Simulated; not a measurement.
# What other settings do to the phonons of Tl2Te (model cell, started as cuprite)

Wanted: the effect of changed and faulty phonon settings on Tl2Te (model cell, started as cuprite).

Calculated with an electronic-structure code; DFT PBEsol, scalar-relativistic, plane waves, PAW.

The structure was built from a prototype and need not be the compound's stable phase.

In doubt: the program warns that the response may not be converged on this k-mesh (step 3), which bears on dielectric and field responses.

## 1. Starting point

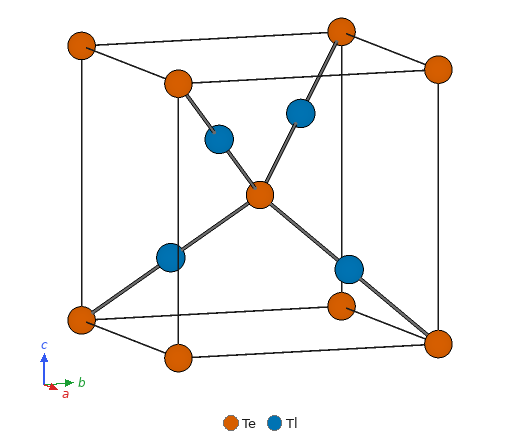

Start, viewed slightly off an axis; tellurium orange, thallium blue. Bonds to atoms that aren't drawn are left out. Some periodic images of atoms are drawn too.

As a file:

```cif
data_structure
_symmetry_space_group_name_H-M 'P 1'
_symmetry_Int_Tables_number 1
_cell_length_a 7.2996
_cell_length_b 7.2996
_cell_length_c 7.2996
_cell_angle_alpha 90.000
_cell_angle_beta 90.000
_cell_angle_gamma 90.000
_cell_volume 388.96
loop_
_atom_site_label
_atom_site_type_symbol
_atom_site_fract_x
_atom_site_fract_y
_atom_site_fract_z
_atom_site_occupancy
Te1 Te 0.00000 0.00000 0.00000 1
Te2 Te 0.50000 0.50000 0.50000 1
Tl3 Tl 0.25000 0.25000 0.25000 1
Tl4 Tl 0.75000 0.75000 0.25000 1
Tl5 Tl 0.75000 0.25000 0.75000 1
Tl6 Tl 0.25000 0.75000 0.75000 1
```

## 2. Linear response at the zone centre

The cell comes from relaxations at this level that are not shown. The zone centre comes first: it holds the modes that light can see, as far as symmetry allows. No field response is asked.

input.yaml reads:

```yaml
crystal:
  lattice:
    - [7.2996465413, 0.0, 0.0]
    - [0.0, 7.2996465413, 0.0]
    - [0.0, 0.0, 7.2996465413]
  atoms:
    - { symbol: Te, position: [0.0, 0.0, 0.0] }
    - { symbol: Te, position: [0.5, 0.5, 0.5] }
    - { symbol: Tl, position: [0.25, 0.25, 0.25] }
    - { symbol: Tl, position: [0.75, 0.75, 0.25] }
    - { symbol: Tl, position: [0.75, 0.25, 0.75] }
    - { symbol: Tl, position: [0.25, 0.75, 0.75] }
kpoints:
  mp_grid: { grid: [4, 4, 4] }
hamiltonian:
  xc: pbesol
scf:
  occupations: { method: gaussian, width: 0.01 }
output:
  eigenvalues: true
phonons:
  method: dfpt
```

Started as:

```sh
> dft run input.yaml --threads 8 --pin off --max-ram 14336MiB --backend cpu --events-out ev --progress --plain --runs-dir out
```

Numbers of over 12 decimals in the logs are rounded to 6 here.

Log:

```text
Engine: dft, aarch64-unknown-linux-gnu
Pseudopotentials: kind: paw
Pseudopotential: Te, paw, valence charge 16, recommended cutoff 420 eV (normal), Te.paw
Pseudopotential: Tl, paw, valence charge 13, recommended cutoff 420 eV (normal), Tl.paw
Functional definition: PBEsol
  exchange = pbesol_x
  correlation = pbesol_c
Crystal: 6 atoms, lattice volume = 388.960 Å³
Basis set: ecut = 420 eV, 7521 PW (Γ), exchange–correlation on 100×100×100 points (8 copies of the dense FFT grid, shifted against one another)
Bands: 51, of which v1, the nominal top of the filled ones, is band 42 counted from 1 (41 counted from 0)
Symmetry: 48 space group operations
k-points: 24 of 64 (irreducible under 2 space group operations, time reversal used)
Non-local potential: Te, projectors of the file, l = 0: 2, l = 1: 2, l = 2: 2, l = 3: 2
Non-local potential: Tl, projectors of the file, l = 0: 2, l = 1: 2, l = 2: 2, l = 3: 1
PAW form: soft (Blöchl's): semilocal exchange-correlation on the pseudo side does not see the compensation charge
PAW frozen core: Te, regenerated for the run's functional, and the local potential with it (the file was generated under x = pbe(κ = 0.804, μ = 0.219515), c = pbe(β = 0.066725))
PAW frozen core: Tl, regenerated for the run's functional, and the local potential with it (the file was generated under x = pbe(κ = 0.804, μ = 0.219515), c = pbe(β = 0.066725))
PAW one-centre angular grid: Te, 590 points (default); XC on 64 Gauss nodes
PAW one-centre angular grid: Tl, 590 points (default); XC on 64 Gauss nodes
Initial density: superposition of atomic densities (neutral atoms: chi_scale 0, normalization atom), corrected by the library's trained network
Initial wavefunctions: pseudopotential atomic-orbital guess
Functional: x = pbesol(κ = 0.804, μ = 0.123457), c = pbesol(β = 0.046)
SCF iter   1: F=—  HF=-58983.410589 eV  |F-HF|=—  |Δ(HF+E_count)|=         —  Δρ=3.48e-3  dr2=1.33e-1  ethr=1.77e-3  ⟨swp⟩=7.6  Hψ=4819  notcnv=0
preconditioner: auto → Resta (q_TF=auto, 2.113 Å⁻¹)  ε∞=3.0  [insulator: Δε(μ)=0.223 eV  Ē_g=10.739 eV  σ=0.010 eV  W_gap=1.00  n_scr=80 (ndim 8)  ℏωp=15.1 eV  f_vac=0.325  D(μ)=0.00/eV (n_scr^D=0)  ε∞_Penn≈3.0]
SCF iter   2: F=—  HF=-58983.383638 eV  |F-HF|=—  |Δ(HF+E_count)|=   2.70e-2  Δρ=1.20e-3  dr2=9.23e-3  ethr=1.58e-4  ⟨swp⟩=2.8  Hψ=1792  notcnv=0  defer=54
SCF iter   3: F=—  HF=-58983.386639 eV  |F-HF|=—  |Δ(HF+E_count)|=   3.00e-3  Δρ=4.67e-4  dr2=2.21e-3  ethr=1.10e-5  ⟨swp⟩=2.1  Hψ=2342  notcnv=0  defer=54
SCF iter   4: F=—  HF=-58983.388936 eV  |F-HF|=—  |Δ(HF+E_count)|=   2.30e-3  Δρ=1.66e-4  dr2=2.84e-4  ethr=2.63e-6  ⟨swp⟩=2.0  Hψ=1572  notcnv=0  defer=54
SCF iter   5: F=—  HF=-58983.389548 eV  |F-HF|=—  |Δ(HF+E_count)|=   6.13e-4  Δρ=4.50e-5  dr2=1.35e-5  ethr=3.38e-7  ⟨swp⟩=2.0  Hψ=1588  notcnv=0  defer=54
SCF iter   6: F=—  HF=-58983.389580 eV  |F-HF|=—  |Δ(HF+E_count)|=   3.13e-5  Δρ=1.48e-5  dr2=1.42e-6  ethr=1.60e-8  ⟨swp⟩=2.0  Hψ=1938  notcnv=0  defer=54
SCF iter   7: F=—  HF=-58983.389280 eV  |F-HF|=—  |Δ(HF+E_count)|=   3.00e-4  Δρ=2.73e-6  dr2=4.68e-8  ethr=1.69e-9  ⟨swp⟩=2.0  Hψ=1938  notcnv=0  defer=54
SCF iter   8: F=—  HF=-58983.389280 eV  |F-HF|=—  |Δ(HF+E_count)|=   2.66e-7  Δρ=6.35e-7  dr2=3.07e-9  ethr=5.58e-11  ⟨swp⟩=3.0  Hψ=2118  notcnv=0  defer=54
SCF iter   9: F=—  HF=-58983.389280 eV  |F-HF|=—  |Δ(HF+E_count)|=   1.15e-8  Δρ=1.54e-7  dr2=1.55e-10  ethr=3.66e-12  ⟨swp⟩=3.0  Hψ=2185  notcnv=0  defer=54
SCF iter  10: F=—  HF=-58983.389280 eV  |F-HF|=—  |Δ(HF+E_count)|=  9.46e-10  Δρ=4.99e-8  dr2=2.46e-11  ethr=1.00e-12  ⟨swp⟩=2.0  Hψ=1413  notcnv=0  defer=54
SCF iter  11: F=-58983.389280 eV  HF=-58983.389280 eV  |F-HF|=1.46e-11  |Δ(HF+E_count)|=    0.00e0  Δρ=1.25e-8  dr2=1.18e-12  ethr=1.00e-12  ⟨swp⟩=12.5  Hψ=6042  notcnv=0
SCF 1 converged in 11 iterations: F = -58983.389280 eV  dr2 = 1.18e-12
  greatest PAW one-centre occupation: 0.998 electrons in one spin orbital (limit 2), on the Te atom at site 1 (counted from 0), in its partial waves of l = 2
DFPT response loops at Γ: preconditioner auto → none (the input reference at scf.mixing.eps_inf says where Resta's filter doesn't serve); β = 0.50; Broyden in place of MSR1
SCF converged after 11 iterations
Free energy (F): -58983.389280 eV
Harris-Foulkes:  -58983.389280 eV  (|F-HF|=1.46e-11)
Internal energy: -58983.389280 eV  (E = F + TS)
E sigma→0 (E₀):  -58983.389280 eV
Fermi energy:    2.665399 eV
--- Per-component energies (eV) ---
  E_band       = -1060.777528
  E_kinetic    = 1686.871935
  E_local      = -9985.666337  (includes V_loc(G=0)·N_el)
  E_nonlocal   = 663.448344
  E_hartree    = 4594.956655
  E_xc         = -1158.862949
  E_vxc        = -771.573444  (∫ρ·V_xc dr)
  E_paw        = -49232.163647  (= ΣΔE_a)
  E_vpaw       = -1843.771118  (= ΣTr[D̂ρ^β])
  E_aug_tail   = -0.000236  (compensation charges beyond the density's cutoff)
  E_ewald      = -5552.875735
  E_core_change = 0.902691  (= ΣΔE_core)
  E_smearing   = -0.000000  (= −TS)
  E_closure    = 0.000000  (closes the sum)
  Σ components = -58983.389280   (vs F -58983.389280, Δ=0.00e0)
--- Band table (eV; the first three rows and the last of 24) ---
  k-point 0: bands = [... 38 lower, 0.4280, 2.5113, 2.5113, 2.5113, 2.7130, 2.7130, 4.4572, 4.4572, ... 5 higher]
  k-point 1: bands = [... 38 lower, 0.7629, 2.1288, 2.4042, 2.4042, 2.8794, 3.0931, 4.0312, 4.5067, ... 5 higher]
  k-point 2: bands = [... 38 lower, 1.4721, 1.4721, 2.3196, 2.3196, 3.3555, 3.3555, 3.6946, 3.6946, ... 5 higher]
  k-point 23: bands = [... 38 lower, 0.1845, 2.6174, 2.6174, 2.6174, 3.3616, 3.3616, 3.3616, 4.9361, ... 5 higher]
--- Phonons (Γ-DFPT): 2 representative perturbations + reference, on 24 of 64 k-points (Σ response iterations 6) ---
  k mesh reduced under 2 symmetry operations, with k and −k counted as one. Each operation leaves every solved perturbation unchanged. A smaller set is not used because it would not reduce the number of displacements times k-points to solve
  ASR residual: 8.085e-5 → 0.000e0 eV/Å²; symmetrization residual: 7.304e-5 eV/Å²
  ASR residual per site (eV/Å²): 6.30e-5 6.30e-5 8.08e-5 8.08e-5 8.08e-5 8.08e-5
  Γ frequencies (cm⁻¹): -54.61 -54.61 -54.61 -31.39 -31.39 -31.39 -16.79 -16.79 0.00 0.00 0.00 27.79 27.79 27.79 71.80 71.80 71.80 75.76
  non-analytic LO–TO correction: not included (Born effective charges unavailable; polar crystals: no LO–TO splitting at Γ)
```

Wall time 18 s (8 threads of Arm Neoverse V2, shared host); peak memory 2.3 GiB.

This step gave:

| Item | Value |
| --- | --- |
| gap on the k-mesh | 0.09567 eV |
| volume per atom | 64.83 Å³ |
| sum-rule residual before enforcement | 8.08e-5 eV/Å² |
| point group | m-3m |
| highest optical mode at the zone centre (no LO-TO term) | 75.76 cm⁻¹ |
| lowest optical zone-centre mode | -54.61 cm⁻¹ |

Without the LO-TO term. Patterns of degenerate modes are one choice out of their space. The modes at Γ (shares of kinetic energy by element, %) (negative means imaginary):

```tsv
mode	frequency (cm⁻¹)	symmetry	Te %	Tl %
1	-54.6	T1u	72	28
2	-54.6	T1u	72	28
3	-54.6	T1u	72	28
4	-31.4	T2u	0	100
5	-31.4	T2u	0	100
6	-31.4	T2u	0	100
7	-16.8	Eu	0	100
8	-16.8	Eu	0	100
9	0.0	acoustic	24	76
10	0.0	acoustic	24	76
11	0.0	acoustic	24	76
12	27.8	T1u	4	96
13	27.8	T1u	4	96
14	27.8	T1u	4	96
15	71.8	T2g	100	0
16	71.8	T2g	100	0
17	71.8	T2g	100	0
18	75.8	A2u	0	100
```

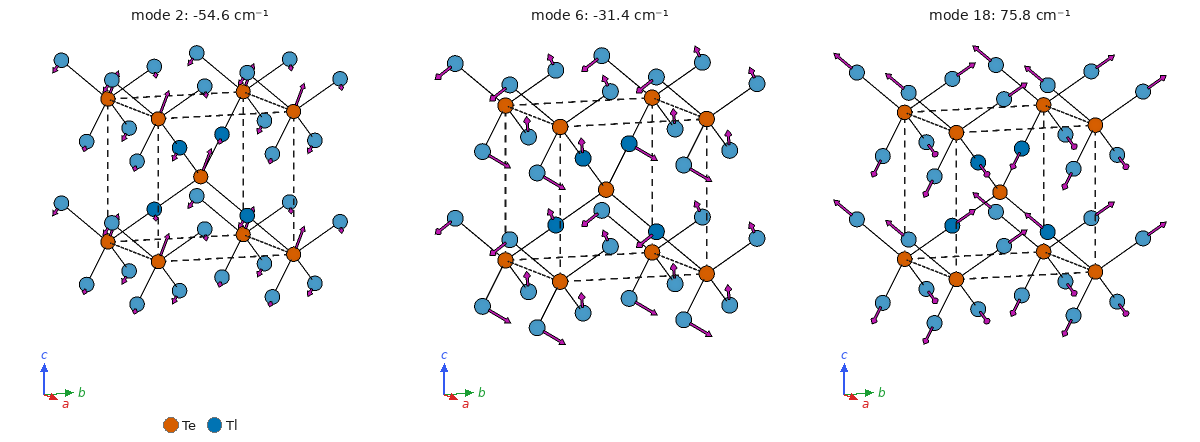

Displacement patterns of modes 2, 6 and 18 at Γ; arrows are exaggerated. Some periodic images of atoms are drawn too.

Before it was imposed, the acoustic sum rule was missed by 8.1e-5 eV/Å². Small misses are needed for a sound result but don't prove that mesh and cutoff are converged. The lowest optical mode is imaginary, 54.6i cm⁻¹, so the energy falls along it.

## 3. The dispersion

Stability and thermal properties need the whole zone. Linear response on a 2×2×2 q mesh gives force constants as far as a supercell of that size would.

Edit input.yaml of step 2 so:

```diff
@@ -22 +22,8 @@
   method: dfpt
+  qmesh: [2, 2, 2]
+  temperatures: { t_max: 1000, t_step: 50 }
+  qpath:
+    path:
+      - [[0.0, 0.0, 0.0], [0.0, 0.5, 0.0], [0.5, 0.5, 0.0], [0.0, 0.0, 0.0], [0.5, 0.5, 0.5], [0.0, 0.5, 0.0]]
+      - [[0.5, 0.5, 0.5], [0.5, 0.5, 0.0]]
+    npoints: 10
```

Log:

```text
Warning: phonons: the dynamical matrix that this run interpolates holds no multipole term above the dipole-dipole one, and a site of this crystal is no centre of inversion, so its interpolated transverse optical and acoustic branches and sound speeds can stay off near Gamma, and the density of states and the thermodynamics with them. What a run solves at a wave vector of phonons.qpoints, Gamma apart, where the deck admits one, is free of this, and under fd what a larger phonons.supercell samples
[...]
Crystal: 6 atoms, lattice volume = 388.960 Å³
Basis set: ecut = 420 eV, 7521 PW (Γ), exchange–correlation on 100×100×100 points (8 copies of the dense FFT grid, shifted against one another)
Bands: 51, of which v1, the nominal top of the filled ones, is band 42 counted from 1 (41 counted from 0)
Symmetry: 48 space group operations
k-points: 10 of 64
[...]
SCF iter   1: F=—  HF=-58983.410052 eV  |F-HF|=—  |Δ(HF+E_count)|=         —  Δρ=3.48e-3  dr2=1.33e-1  ethr=1.77e-3  ⟨swp⟩=7.6  Hψ=2017  notcnv=0
[...]
SCF iter  11: F=-58983.389280 eV  HF=-58983.389280 eV  |F-HF|=7.28e-12  |Δ(HF+E_count)|=  3.64e-11  Δρ=1.16e-8  dr2=1.09e-12  ethr=1.00e-12  ⟨swp⟩=12.5  Hψ=2511  notcnv=0
SCF 1 converged in 11 iterations: F = -58983.389280 eV  dr2 = 1.09e-12
[...]
iter 1 solved again at ethr=8.69e-8 eV; its pass at ethr=3.10e-3 eV (dr2=7.30e-5 eV) is discarded
SCF iter   1: F=—  HF=-58983.389580 eV  |F-HF|=—  |Δ(HF+E_count)|=         —  Δρ=1.62e-7  dr2=1.83e-10  ethr=8.69e-8  ⟨swp⟩=4.3  Hψ=3783  notcnv=0
eigensolver tolerance schedule: the retry pair's looser diagonalisation over-reported the residual by 398142.62 of it (diagonalisation noise at an unbounded share of the residual, at the tolerance the schedule requests for it); recorded, not acted on — ethr = c·dr2/N_el stays at c = 1.0e-1
[...]
SCF iter   2: F=—  HF=-58983.389280 eV  |F-HF|=—  |Δ(HF+E_count)|=   3.00e-4  Δρ=1.20e-7  dr2=1.53e-10  ethr=1.00e-12  ⟨swp⟩=3.4  Hψ=1313  notcnv=0
[...]
SCF iter   4: F=-58983.389280 eV  HF=-58983.389280 eV  |F-HF|=1.46e-11  |Δ(HF+E_count)|=  7.28e-11  Δρ=3.34e-8  dr2=8.29e-12  ethr=1.00e-12  ⟨swp⟩=2.0  Hψ=1157  notcnv=0
SCF 2 converged in 4 iterations: F = -58983.389280 eV  dr2 = 8.29e-12
k-points: 18 of 64 (irreducible under 8 space group operations, time reversal used)
[...]
SCF iter   3: F=-58983.389280 eV  HF=-58983.389280 eV  |F-HF|=4.37e-11  |Δ(HF+E_count)|=  5.09e-11  Δρ=7.85e-8  dr2=4.46e-11  ethr=1.00e-12  ⟨swp⟩=1.8  Hψ=1952  notcnv=0
SCF 3 converged in 3 iterations: F = -58983.389280 eV  dr2 = 4.46e-11
NSCF: frozen V_eff on 4 k-points
[...]
k-points: 40 of 216 (irreducible under 8 space group operations, time reversal used)
[...]
SCF iter   6: F=-58983.393247 eV  HF=-58983.393247 eV  |F-HF|=3.42e-10  |Δ(HF+E_count)|=   2.33e-8  Δρ=1.32e-7  dr2=6.90e-11  ethr=1.00e-12  ⟨swp⟩=10.8  Hψ=10222  notcnv=0
SCF 4 converged in 6 iterations: F = -58983.393247 eV  dr2 = 6.90e-11
[...]
WARN: field response: the 6×6×6 k-mesh looks too coarse for the field response at k = (0.0000, 0.0000, 0.0000), direct gap 0.206 eV: take ε∞, Z* and everything formed from them as unconverged in the mesh. The response there varies over an interband length of 4.17 Å as this mesh's differences read it, which a coarse mesh reads short; the mesh's real-space period, 43.8 Å, is under 14 times that, 58.4 Å: inside a basis, on 8×8×8 points, no mesh in reach settles the response, and the basis was left for a k-mesh; the unit cell's calculation goes to no denser one, since its bounds end there (phonons.dielectric has them); [rest of the remark cut]
[...]
SCF converged after 11 iterations
Free energy (F): -58983.389280 eV
[...]
Internal energy: -58983.389280 eV  (E = F + TS)
E sigma→0 (E₀):  -58983.389280 eV
Fermi energy:    2.665399 eV
[...]
--- Band table (eV; the first three rows and the last of 10) ---
  k-point 0: bands = [... 38 lower, 0.4280, 2.5113, 2.5113, 2.5113, 2.7130, 2.7130, 4.4572, 4.4572, ... 5 higher]
  k-point 1: bands = [... 38 lower, 0.7629, 2.1288, 2.4042, 2.4042, 2.8794, 3.0931, 4.0312, 4.5067, ... 5 higher]
  k-point 2: bands = [... 38 lower, 1.4721, 1.4721, 2.3196, 2.3196, 3.3555, 3.3555, 3.6946, 3.6946, ... 5 higher]
  k-point 9: bands = [... 38 lower, 0.1845, 2.6174, 2.6174, 2.6174, 3.3616, 3.3616, 3.3616, 4.9361, ... 5 higher]
--- Phonons (Γ-DFPT): 2 representative perturbations + reference (Σ response iterations 6) ---
  ASR residual: 5.570e-5 → 0.000e0 eV/Å²; symmetrization residual: 5.928e-5 eV/Å²
  ASR residual per site (eV/Å²): 1.41e-5 1.41e-5 5.57e-5 5.57e-5 5.57e-5 5.57e-5
[...]
Unit cell's response to a homogeneous field, on a k mesh of 6×6×6: 1 representative field direction (Σ response iterations 10)
  ε∞ (high-frequency dielectric tensor):
       12.392166    -0.000000     0.000000
        0.000000    12.392166     0.000000
       -0.000000     0.000000    12.392166
  ε⁰ (static dielectric tensor): not given — the deck does not say what the cell's rigid motions are, and on a molecule in a box or a wire the rigid rotations would enter the sum over the modes at Γ. For a crystal or a slab, whose only rigid motions are the translations, set phonons.rigid_motions: translations.
  Born effective charges Z* (e; rows j = field, columns β = displacement):
    site 0:
        -5.80622    0.00000    0.00000
        -0.00000   -5.80622    0.00000
         0.00000   -0.00000   -5.80622
    site 1:
        -5.80622    0.00000    0.00000
        -0.00000   -5.80622    0.00000
         0.00000   -0.00000   -5.80622
    site 2:
         2.90311    1.75743    1.75743
         1.75743    2.90311    1.75743
         1.75743    1.75743    2.90311
    site 3:
         2.90311    1.75743   -1.75743
         1.75743    2.90311   -1.75743
        -1.75743   -1.75743    2.90311
    site 4:
         2.90311   -1.75743    1.75743
        -1.75743    2.90311   -1.75743
         1.75743   -1.75743    2.90311
    site 5:
         2.90311   -1.75743   -1.75743
        -1.75743    2.90311    1.75743
        -1.75743    1.75743    2.90311
  Z* charge neutrality: 8.614e-5 e pre-enforcement
  k-mesh period / interband length: 43.8 Å / 4.17 Å = 10.50 at k = (0.0000, 0.0000, 0.0000), direct gap 0.206 eV — UNDER 14: by this measure the k-mesh is too coarse for the response
  optical modes at Γ without the LO–TO term, one row a degenerate level:
      ω (cm⁻¹)  modes    IR ((D/Å)²/amu)
        -54.61      3            36.3672
        -31.38      3             0.0000
        -16.79      2             0.0000
         27.79      3            19.9887
         71.81      3             0.0000
         75.76      1             0.0000
  optical modes at Γ + LO–TO along q̂ = [1.0000, 0.0000, 0.0000]:
      ω (cm⁻¹)  modes    IR ((D/Å)²/amu)
        -54.61      2            24.2448
        -31.38      3             0.0000
        -31.33      1             0.9831
        -16.79      2             0.0000
         27.79      2            13.3258
         71.81      3             0.0000
         75.76      1             0.0000
         84.17      1            17.8022
  optical modes at Γ + LO–TO along q̂ = [0.0000, 1.0000, 0.0000]:
      ω (cm⁻¹)  modes    IR ((D/Å)²/amu)
        -54.61      2            24.2448
        -31.38      3             0.0000
        -31.33      1             0.9831
        -16.79      2             0.0000
         27.79      2            13.3258
         71.81      3             0.0000
         75.76      1             0.0000
         84.17      1            17.8022
  optical modes at Γ + LO–TO along q̂ = [0.0000, 0.0000, 1.0000]:
      ω (cm⁻¹)  modes    IR ((D/Å)²/amu)
        -54.61      2            24.2448
        -31.38      3             0.0000
        -31.33      1             0.9831
        -16.79      2             0.0000
         27.79      2            13.3258
         71.81      3             0.0000
         75.76      1             0.0000
         84.17      1            17.8022
--- Phonons (arbitrary-q DFPT): 4 irreducible q on the 2×2×2 mesh ---
  q = [0.0000, 0.0000, 0.0000] (star 1, of the zone-centre solve; hermiticity 6.96e-5, symmetrization 2.32e-11): -54.61 -54.61 -54.61 -31.38 -31.38 -31.38 -16.79 -16.79 -0.00 0.00 0.00 27.79 27.79 27.79 71.81 71.81 71.81 75.76
  q = [0.0000, 0.0000, -0.5000] (star 3, 4 solved perturbations in 105 linear systems a pass and spin channel, the states on 36 of 64 k-point pairs; hermiticity 5.05e-5, symmetrization 8.89e-11): -33.57 -33.57 -28.70 -28.70 -23.10 -23.10 -16.93 -16.93 8.97 8.97 35.59 35.59 42.34 42.34 68.97 68.97 86.00 86.00
[...]
sum rule: each row above includes the acoustic sum rule's correction from the zone centre's row sums; it moved no ω² by more than (0.41 cm⁻¹)²
  mesh force constants: q→R imaginary residual 1.79e-17; ASR residual 5.570e-5 → 0.000e0 eV/Å²; symmetrization residual 1.554e-15 eV/Å²
  interpolated dispersion: 63 rows × 18 modes
  density of states and harmonic sums: on the 10×10×10 q-mesh, interpolated from the force constants of a 2×2×2 supercell (with the dipole–dipole term)
  largest difference from the sums on the solved wave vectors: F 3.42e-1 eV, S 4.16e-4 and C_V 7.39e-5 eV/K
  zero-point energy: 0.028422 eV/cell   skipped modes (ω ≤ 0): 493, of them read as no rigid motion or as one in doubt: 490 (8.639e0 modes/cell left out, lowest -55.34 cm⁻¹)   left out of the sums: 4.80e-1 of the cell's modes: C_V's classical limit lies that fraction below 3 k_B per atom; for a crystal, a wire or a layer, F and S can be off by more, and a phonons.interpolated_qmesh denser along its periods is the remedy for the sampling
```

Run time: 2.5 min. Hardware: 8 threads; peak memory 3.5 GiB.

This step gave:

| Item | Value |
| --- | --- |
| sum-rule residual before enforcement | 5.57e-5 eV/Å² |
| lowest frequency on the path | -55.34 cm⁻¹ |
| highest frequency on the path or at a solved wavevector | 94.3 cm⁻¹ |
| lowest mode on the q mesh (acoustic modes at Γ apart) | -55.34 cm⁻¹ |

Frequencies (cm⁻¹) solved at each irreducible wavevector; negative means imaginary. Frequencies by wavevector, by row:

```tsv
q in reciprocal lattice units	star	mode 1	mode 2	mode 3	mode 4	mode 16	mode 17	mode 18
0 0 0	1	-54.6	-54.6	-54.6	-31.4	71.8	71.8	75.8
0 0 -0.5	3	-33.6	-33.6	-28.7	-28.7	69	86	86
0 -0.5 -0.5	3	-30.4	-30.4	-24.3	-24.3	73.5	82.1	82.1
-0.5 -0.5 -0.5	1	-55.3	-55.3	-55.3	-34.7	78.8	78.8	78.8
```

Symmetry leaves 4 wavevectors to solve. The lowest mode among them, the acoustic zeros apart, lies at q = (-0.5, -0.5, -0.5) and is imaginary, 55.3i cm⁻¹, so the energy falls along it.

(Continued in part 2 of 2.)

[Logs are printed without paths, hosts, clocks, repeated set-up lines and the standing remarks that a program may print on its own settings, such as how far it seeks lower states.]

[Hosts, paths, dates, database ids (printed as entryN), source tags and the programs' standing remarks are cut or masked in the printed files.]
